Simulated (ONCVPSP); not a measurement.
**Ni, ONCV: a sweep of the dvloc0**

Aim: generate and test one potential in full, then change the dvloc0 and see what happens to hardness, ghosts and transferability.

Method: ONCVPSP 4.0.1, PBE, scalar-relativistic.

4 further runs of the same task are left out: 2 that didn't finish, 2 set aside as unsound or not needed.

### 1 Starting point

The settings as typed:

```
element                 : nickel (Ni, Z = 28)
type                    : optimised norm-conserving Vanderbilt (ONCV)
frozen core             : [Ne]
valence charge          : 18
reference configuration : 3s2 3p6 3d8 4s2
partial waves           : 3s+4s: rc 1.15 bohr, ncon 5, nbas 9, qcut 8.2 1/bohr, 2 projectors; 3p: rc 0.80 bohr, ncon 3, nbas 7, qcut 8.6 1/bohr, 2 projectors, debl 2.2 Ha; 3d: rc 1.50 bohr, ncon 4, nbas 9, qcut 9.8 1/bohr, 2 projectors, debl 0.4 Ha
local potential         : polynomial inside 0.60 bohr (lpopt 4, dvloc0 0 Ha)
core correction         : Teter function, fcfact 5, rcfact 1.75
```

An earlier all-electron run gives the scale for the radii.

All-electron outer shells of the reference configuration (PBE, scalar-relativistic, ld1.x):

```csv
shell,level (eV),outermost node (bohr),outermost maximum (bohr)
2p,-844.68,–,0.16
3s,-111.06,0.30,0.64
3p,-71.39,0.27,0.65
3d,-8.87,–,0.63
4s,-5.64,0.92,2.24
4p,-1.22,1.00,3.17
```

### 2 The first potential

The input, Ni.dat:

```
# ATOM AND REFERENCE CONFIGURATION
# atsym  z   nc   nv     iexc    psfile
  Ni 28.00    3    4        4      upf
#
#   n    l    f
    1    0    2.00
    2    0    2.00
    2    1    6.00
    3    0    2.00
    3    1    6.00
    3    2    8.00
    4    0    2.00
#
# PSEUDOPOTENTIAL AND OPTIMIZATION
# lmax
    2
#
#   l,   rc,      ep,       ncon, nbas, qcut
    0    1.15    0.00    5    9    8.20
    1    0.80    0.00    3    7    8.60
    2    1.50    0.00    4    9    9.80
#
# LOCAL POTENTIAL
# lloc, lpopt,  rc(5),   dvloc0
    4    4    0.60    0.00
#
# VANDERBILT-KLEINMAN-BYLANDER PROJECTORs
# l, nproj, debl
    0    2    0.40
    1    2    2.20
    2    2    0.40
#
# MODEL CORE CHARGE
# icmod, fcfact, rcfact
    3    5.00    1.75
#
# LOG DERIVATIVE ANALYSIS
# epsh1, epsh2, depsh
   -6.00    5.00    0.04
#
# OUTPUT GRID
# rlmax, drl
    6.00    0.01
#
# TEST CONFIGURATIONS
# ncnf
    4
# nvcnf
#   n    l    f
    4
    3    0    2.00
    3    1    6.00
    3    2    8.00
    4    0    1.00
#
    4
    3    0    2.00
    3    1    6.00
    3    2    8.00
    4    0    0.00
#
    4
    3    0    2.00
    3    1    6.00
    3    2    7.00
    4    0    0.00
#
    5
    3    0    2.00
    3    1    6.00
    3    2    7.00
    4    0    2.00
    4    1    1.00
#
```

The run is started by

```bash
$ oncvpsp.x < Ni.dat > Ni.out
```

The output, Ni.out (without the consistency checks and plot data):

```text
ONCVPSP  (Optimized Norm-Conservinng Vanderbilt PSeudopotential)
scalar-relativistic version 4.0.1

#   n    l    f        energy (Ha)
    1    0    2.00    -3.0179302E+02
    2    0    2.00    -3.6081658E+01
    2    1    6.00    -3.1041524E+01
    3    0    2.00    -4.0813551E+00
    3    1    6.00    -2.6234603E+00
    3    2    8.00    -3.2611809E-01
    4    0    2.00    -2.0737762E-01

Reference configufation results
  iterations    31
  all-electron total energy (Ha)   -1.52053716D+03

Begin loop to  construct optimized pseudo wave functions
and semi-local pseudopoentials for all angular momenta

Calculating optimized projector #   1

 for l=   0

    Fraction of norm inside rc  0.919945
    Optimizing pswf for qcut=   8.18 a_B^-1,  ecut=  33.48 Ha
    Residual kinetic energy error=  1.70D-03 Ha

    Energy error per electron        Cutoff
         Ha          eV             Ha
         0.01000     0.27211       24.87
         0.00100     0.02721       50.48
         0.00010     0.00272      158.89
         0.00001     0.00027      182.71

Calculating optimized projector #   2

 for l=   0

    Fraction of norm inside rc  0.031664
    Optimizing pswf for qcut=   8.18 a_B^-1,  ecut=  33.48 Ha
    Residual kinetic energy error=  3.52D-04 Ha

    Energy error per electron        Cutoff
         Ha          eV             Ha
         0.01000     0.27211        9.03
         0.00100     0.02721       28.62
         0.00010     0.00272       55.21
         0.00001     0.00027      158.30

WARNING wellstate: negative energy specified for n= 4 l=  1
WARNING scattering state with energy  0.25000000
WARNING will be used for the first projector

   Wellstate for l =  1  n =  4
     eigenvalue =   0.2500
     asymptotic potential =   0.7500
     half-point radius =  3.2685

Calculating optimized projector #   1

 for l=   1

    Fraction of norm inside rc  0.587153
    Optimizing pswf for qcut=   8.61 a_B^-1,  ecut=  37.03 Ha
    Residual kinetic energy error=  1.38D-03 Ha

    Energy error per electron        Cutoff
         Ha          eV             Ha
         0.01000     0.27211       30.39
         0.00100     0.02721       38.58
         0.00010     0.00272       99.31
         0.00001     0.00027      269.88

Calculating optimized projector #   2

 for l=   1

    Fraction of norm inside rc  0.038517
    Optimizing pswf for qcut=   8.61 a_B^-1,  ecut=  37.03 Ha
    Residual kinetic energy error=  2.37D-04 Ha

    Energy error per electron        Cutoff
         Ha          eV             Ha
         0.01000     0.27211       23.39
         0.00100     0.02721       32.37
         0.00010     0.00272       40.46
         0.00001     0.00027      103.58

   Wellstate for l =  2  n =  4
     eigenvalue =   0.0739
     asymptotic potential =   0.5739
     half-point radius = 20.4098

Calculating optimized projector #   1

 for l=   2

    Fraction of norm inside rc  0.835863
    Optimizing pswf for qcut=   9.80 a_B^-1,  ecut=  47.98 Ha
    Residual kinetic energy error=  3.29D-05 Ha

    Energy error per electron        Cutoff
         Ha          eV             Ha
         0.01000     0.27211       35.20
         0.00100     0.02721       40.94
         0.00010     0.00272       45.72
         0.00001     0.00027       97.54

Calculating optimized projector #   2

 for l=   2

    Fraction of norm inside rc  0.005716
    Optimizing pswf for qcut=   9.80 a_B^-1,  ecut=  47.98 Ha
    Residual kinetic energy error=  5.10D-07 Ha

    Energy error per electron        Cutoff
         Ha          eV             Ha
         0.01000     0.27211       17.13
         0.00100     0.02721       28.32
         0.00010     0.00272       36.25
         0.00001     0.00027       41.97

Construct Vanderbilt / Kleinmman-Bylander projectors

B matrix Hermiticity error, ll=   0
   1   2    4.1973E-04

  Orthonormal projector coefficients  2.1243E+01  4.1977E+00

B matrix Hermiticity error, ll=   1
   1   2    3.6700E-04

  Orthonormal projector coefficients  1.1650E+01  2.2836E+00

B matrix Hermiticity error, ll=   2
   1   2    9.7330E-06

  Orthonormal projector coefficients -5.4841E+00 -4.6775E+00

Model core correction analysis
  based on d2Exc/dn_idn_j

d2excae - all-electron derivatives

   -4.366262D-02   -4.047965D-02   -2.932659D-02   -1.880464D-03
   -4.047985D-02   -3.883720D-02   -2.894607D-02   -2.235711D-03
   -2.932700D-02   -2.894630D-02   -2.657990D-02   -6.554948D-03
   -1.880311D-03   -2.235406D-03   -6.553522D-03   -3.205955D-02

d2excps - pseudofunction derivatives with no core correction

   -5.215744D-02   -4.276591D-02   -2.839117D-02   -2.658813D-03
   -4.276758D-02   -4.099945D-02   -2.958775D-02   -2.484839D-03
   -2.839136D-02   -2.958791D-02   -2.783157D-02   -6.290149D-03
   -2.659071D-03   -2.484559D-03   -6.288719D-03   -3.207928D-02

rms 2nd derivative error    2.409818E-03

rmatch, rhocmatch    0.3848   50.1949

Teter function model core charge with specified parameters

d2excps - pseudofunction derivatives with core correction

   -3.508340D-02   -3.383633D-02   -2.587562D-02   -1.605539D-03
   -3.383630D-02   -3.390338D-02   -2.724324D-02   -1.971685D-03
   -2.587560D-02   -2.724323D-02   -2.713273D-02   -6.140437D-03
   -1.605364D-03   -1.971372D-03   -6.139007D-03   -3.201410D-02

rms 2nd derivative error    3.680858E-03

Pseudoatom total energy -165.557411

Diagnostic tests using Vanderbilt-Kleinman-Bylander pseudopotentials
  1 or more projectors used as specified by nproj input data

   l    rcore       rmatch      e in        delta e   norm test  slope test

   0   1.1568373   1.1919613  -4.0813551   0.0000026   1.0002121   1.0002050
   0   1.1568373   1.1919613  -0.2073776   0.0000076   1.0000632   1.0000529

   1   0.8031477   0.8275330  -2.6234603   0.0000122   1.0002092   1.0003383
   1   0.8031477   0.8275330   0.2500000   0.0001248   1.0004915   1.0004915

   2   1.5051626   1.5508626  -0.3261181  -0.0000033   1.0001248   1.0001340
   2   1.5051626   1.5508626   0.0738819  -0.0000010   1.0001992   1.0001992

 Testing for bound ghosts
   n   l    E NL Schr. Eq   E Basis Diag.   E Cutoff

   1   0       -4.081353       -4.081345    261.61
   2   0       -0.207370        0.023418    261.61

   2   1       -2.623448       -2.617563    343.81

   3   2       -0.326121       -0.324697    195.80

 Testing for highly-localized positive-energy ghosts
       l    <radius>/rc     E Basis Diag.   E Cutoff

       0        0.985499       17.369578    261.61  WARNING - GHOST(+)

Test configuration 0

   n   l     f        eae           eps        diff
   1   0  2.0000 -301.79302479
   2   0  2.0000  -36.08165790
   2   1  6.0000  -31.04152425
   3   0  2.0000   -4.08135507   -4.08135251    2.55D-06
   3   1  6.0000   -2.62346029   -2.62344804    1.22D-05
   3   2  8.0000   -0.32611809   -0.32612141   -3.32D-06
   4   0  2.0000   -0.20737762   -0.20737001    7.61D-06

    Total energies and differences
      AE_ref= -1.52053716D+03  AE_tst= -1.52053716D+03  dif=  0.00D+00
      PS_ref= -1.65557411D+02  PS_tst= -1.65557411D+02  dif= -1.85D-12
      PSP excitation error=  1.85D-12

Test configuration 1

   n   l     f        eae           eps        diff
   1   0  2.0000 -302.12970706
   2   0  2.0000  -36.41105929
   2   1  6.0000  -31.37153017
   3   0  2.0000   -4.41610021   -4.41686081   -7.61D-04
   3   1  6.0000   -2.95872329   -2.95901519   -2.92D-04
   3   2  8.0000   -0.65871516   -0.65944232   -7.27D-04
   4   0  1.0000   -0.48450941   -0.48434494    1.64D-04

    Total energies and differences
      AE_ref= -1.52053716D+03  AE_tst= -1.52019455D+03  dif=  3.43D-01
      PS_ref= -1.65557411D+02  PS_tst= -1.65214841D+02  dif=  3.43D-01
      PSP excitation error=  4.13D-05

Test configuration 2

   n   l     f        eae           eps        diff
   1   0  2.0000 -302.52322818
   2   0  2.0000  -36.79354193
   2   1  6.0000  -31.75492161
   3   0  2.0000   -4.80484065   -4.80712407   -2.28D-03
   3   1  6.0000   -3.34774717   -3.34881810   -1.07D-03
   3   2  8.0000   -1.04241554   -1.04434615   -1.93D-03

    Total energies and differences
      AE_ref= -1.52053716D+03  AE_tst= -1.51955692D+03  dif=  9.80D-01
      PS_ref= -1.65557411D+02  PS_tst= -1.64577415D+02  dif=  9.80D-01
      PSP excitation error=  2.46D-04

Test configuration 3

   n   l     f        eae           eps        diff
   1   0  2.0000 -303.27509033
   2   0  2.0000  -37.56643301
   2   1  6.0000  -32.52586860
   3   0  2.0000   -5.53382286   -5.53357360    2.49D-04
   3   1  6.0000   -4.06840434   -4.06768735    7.17D-04
   3   2  7.0000   -1.72953876   -1.72428943    5.25D-03

    Total energies and differences
      AE_ref= -1.52053716D+03  AE_tst= -1.51818005D+03  dif=  2.36D+00
      PS_ref= -1.65557411D+02  PS_tst= -1.63201214D+02  dif=  2.36D+00
      PSP excitation error=  9.18D-04

Test configuration 4

   n   l     f        eae           eps        diff
   1   0  2.0000 -302.10576411
   2   0  2.0000  -36.42177835
   2   1  6.0000  -31.37902253
   3   0  2.0000   -4.38657161   -4.38205654    4.52D-03
   3   1  6.0000   -2.92183820   -2.91862600    3.21D-03
   3   2  7.0000   -0.59568835   -0.58848434    7.20D-03
   4   0  2.0000   -0.29677667   -0.29720741   -4.31D-04
   4   1  1.0000   -0.09620227   -0.09627597   -7.37D-05

    Total energies and differences
      AE_ref= -1.52053716D+03  AE_tst= -1.52014964D+03  dif=  3.88D-01
      PS_ref= -1.65557411D+02  PS_tst= -1.65172767D+02  dif=  3.85D-01
      PSP excitation error=  2.88D-03
```

Run time: 4.4 s. Hardware: 1 thread, shared host.

The projector energies used in the p channel were -2.623, 0.250 Ha; the program set a typed value aside.

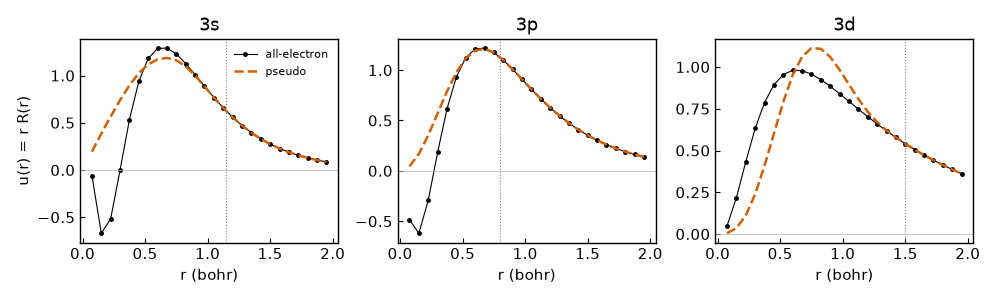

All-electron and pseudo partial waves (3s, 3p, 3d), with the matching radii dotted. The curves join 26 sampled radii, too few to resolve the innermost nodes.

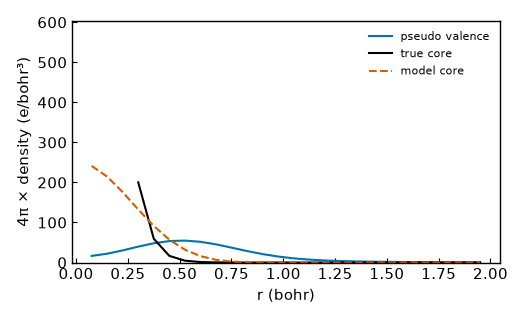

Valence density, true core and model core. The true core is left out near the nucleus, where the program caps it.

### 3 The configuration tests of the same run

Energies count from the reference configuration 3s2 3p6 3d8 4s2; the error is all-electron less pseudo.

```csv
valence configuration,charge,ΔE all-electron (eV),error AE − PS (meV)
3s2 3p6 3d8 4s1,+1,9.323,+1.1
3s2 3p6 3d8 4s0,+2,26.674,+6.7
3s2 3p6 3d7 4s0,+3,64.140,+25
3s2 3p6 3d7 4s2 4p1,0,10.545,+78
```

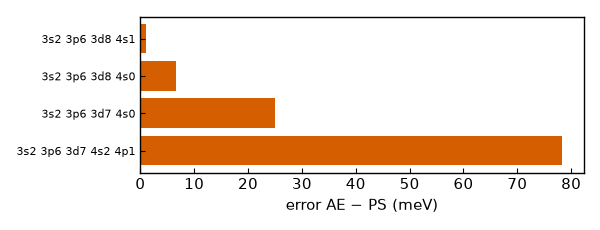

Error of the potential in each test configuration.

### 4 Logarithmic derivatives

Taken from the files of the generation run. The phase is arctan(r·R′/R) of the radial function R, unwrapped, with energies in Ha. A pole is an energy at which the radial function vanishes at the test radius. The pseudo phase is shifted by a multiple of π to meet the all-electron one at the reference energy. Levels narrower than the energy grid can be missing from the poles. The last column is the largest difference on the grid between −0.5 and +0.5 Ha.

| channel | radius (bohr) | reference (Ha) | poles AE | poles PS | window around the reference with phases within 0.05 rad (Ha) | largest difference near zero (rad) |
| --- | --- | --- | --- | --- | --- | --- |
| s | 1.17 | -0.21 | -3.05 | -3.05 | the whole range | 0.000 |
| p | 0.81 | -2.62 | 3.95 | 3.95 | the whole range | 0.000 |
| d | 1.52 | -0.33 | 0.15 | 0.15 | the whole range | 0.000 |

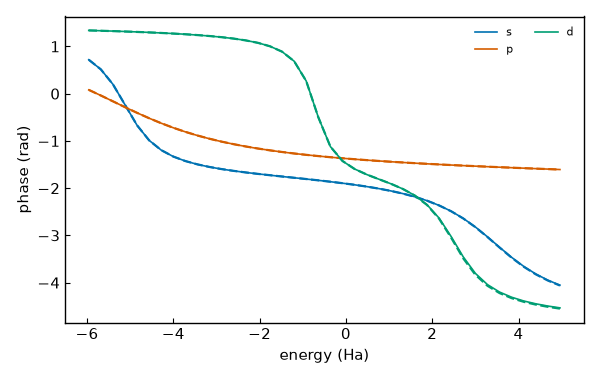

All-electron (solid) and pseudo (dashed) phases against energy.

### 5 Plane-wave cutoff and ghosts

From the same output: the cutoffs (Ha) at which the residual kinetic energy of the hardest occupied pseudo-wave falls to 1 and 0.1 mHa per electron are 50 Ha and 159 Ha.

The program's own ghost test: no bound ghost flagged; GHOST(+) flagged for s at 472.7 eV.

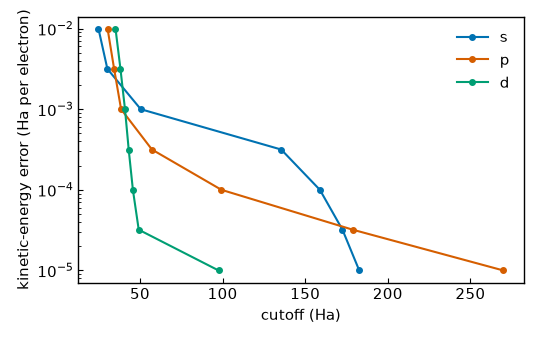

Convergence profile of the first projector's wave in each channel.

(Continued in part 2 of 2.)
